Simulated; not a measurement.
# ClFH3NOSi: what the fields show

Input

```
crystal:
  periodic: [false, false, false]
  atoms:
    - {symbol: Cl, position_ang: [-3.914586, 2.030551, -0.482095]}
    - {symbol: F, position_ang: [-1.142122, 2.615458, -1.210164]}
    - {symbol: "N", position_ang: [-1.629535, 2.284626, 1.522701]}
    - {symbol: O, position_ang: [-1.399611, 0.213990, -0.202775]}
    - {symbol: Si, position_ang: [-1.914136, 1.768911, -0.058382]}
    - {symbol: H, position_ang: [-2.208187, 2.970578, 1.990739]}
    - {symbol: H, position_ang: [-0.812601, 2.002528, 2.051565]}
    - {symbol: H, position_ang: [-1.177789, -0.086633, -1.092442]}
basis:
  gaussian:
    orbitals: def2-TZVPD
hamiltonian:
  xc: pbe0
output: {forces: true, orbitals: {seedname: orbitals}}
```

Run with:

```sh
dft run input.yaml --threads 1 --pin off --max-ram 2610MiB --events-out events.jsonl --progress --plain --runs-dir runs
```

Geometry: B3LYP-D3(BJ)/def2-SVP.

Level of theory: isolated molecule in a Gaussian basis; Kohn-Sham density functional theory, functional PBE0.

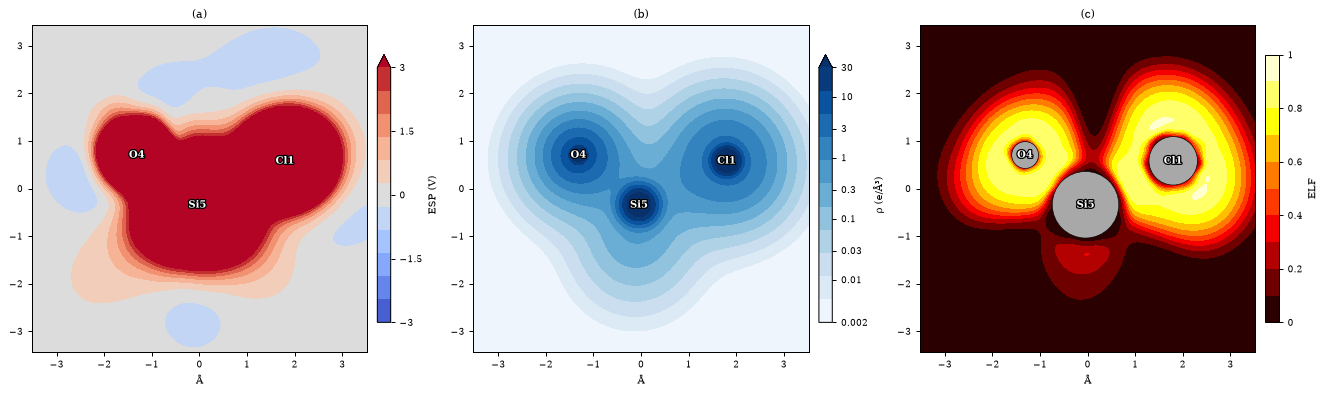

Figure 1. (a) molecular electrostatic potential; (b) total electron density; (c) electron localisation function on the plane of atoms Cl1, Si5 and O4. Grey discs cover the atomic cores in the ELF map.

### What does the map show?

The section cuts through Cl, O and Si sites. Si–O (1.64 Å): the density is about 1.2 e/Å³ at the midpoint; the ELF peaks at about 0.85 between the atoms; a polar covalent bond. Si–Cl (2.06 Å): ρ at the midpoint is about 0.91 e/Å³; the ELF peaks at about 0.90 between the atoms (a polar covalent bond). The ELF also peaks beside Cl1 and O4, away from the bonds: lone-pair regions. In this plane, outside the dense part of the molecule, the potential is most negative (−0.6 V) near O4.

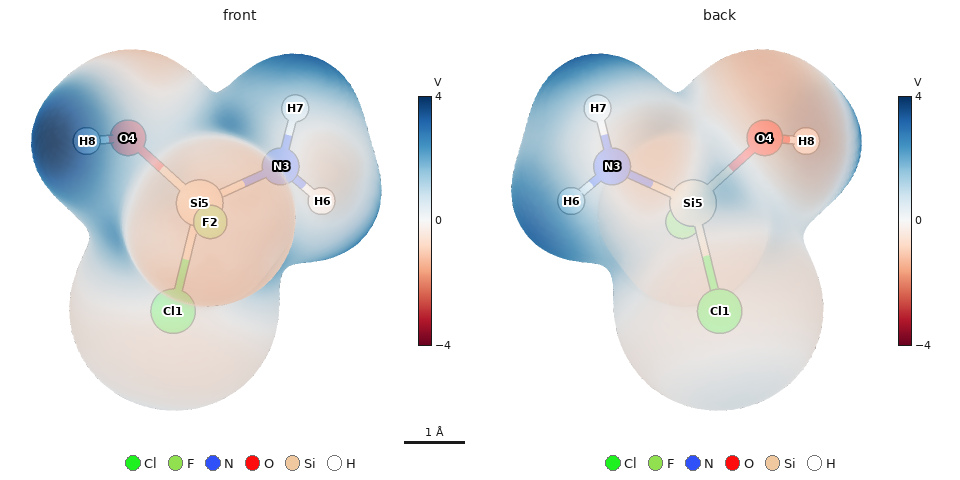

Figure 2. The electrostatic potential painted on the density surface at 0.004 e/bohr³, seen from the front and from behind; the colour scale runs from red (negative) to blue (positive).

### Where is the surface potential most negative and most positive?

The most negative region (about −1.2 V) lies over O4, the most positive (about +3.9 V) over H8. Cl1 shows a σ-hole: about +0.4 V at the tip opposite its bond, against about −0.3 V on its flanks. O4 is a likely acceptor of a hydrogen bond.

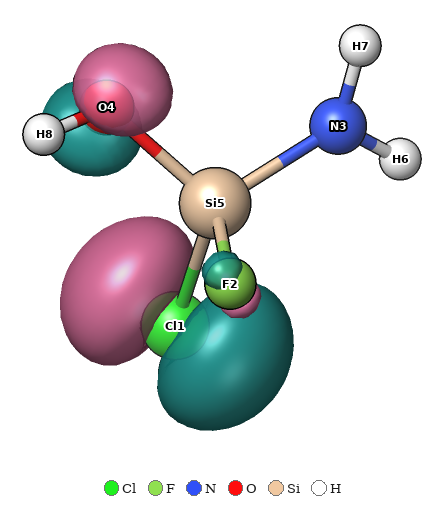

Figure 3. The HOMO−1 at ±0.2 Å⁻³ᐟ² (teal and pink are the two phases), seen at a tilt.

### Describe this orbital and give its energy.

By Hirshfeld shares it lies mainly on Cl1 (about 70 %) and O4 (about 20 %); largely a lone pair of Cl1. Its energy is −9.38 eV.

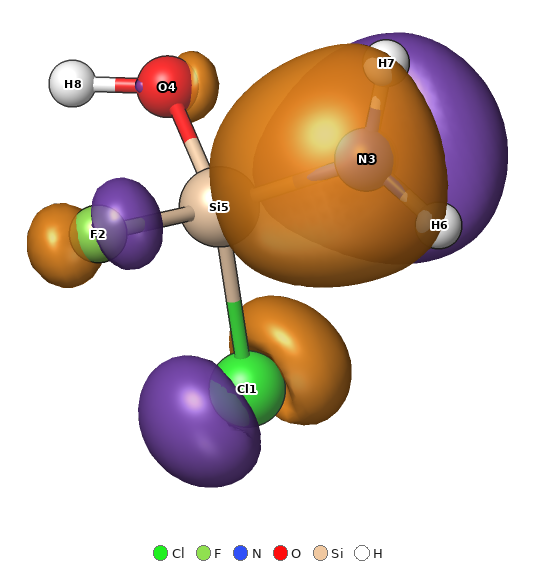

Figure 4. One frontier orbital at ±0.1 Å⁻³ᐟ² (orange and purple are the two phases), seen at an oblique angle.

### Which orbital is it: HOMO or LUMO?

The HOMO, at −8.33 eV. Its weight (Hirshfeld) is mainly on N3 (about 65 %) and Cl1 (about 10 %); largely a lone pair of N3.

Cost: the run behind this (8 atoms in its input) needed 15 s of wall time on one thread of Intel Xeon Platinum 8259CL (Skylake/Cascade Lake). The host was shared, and the program was a development build.
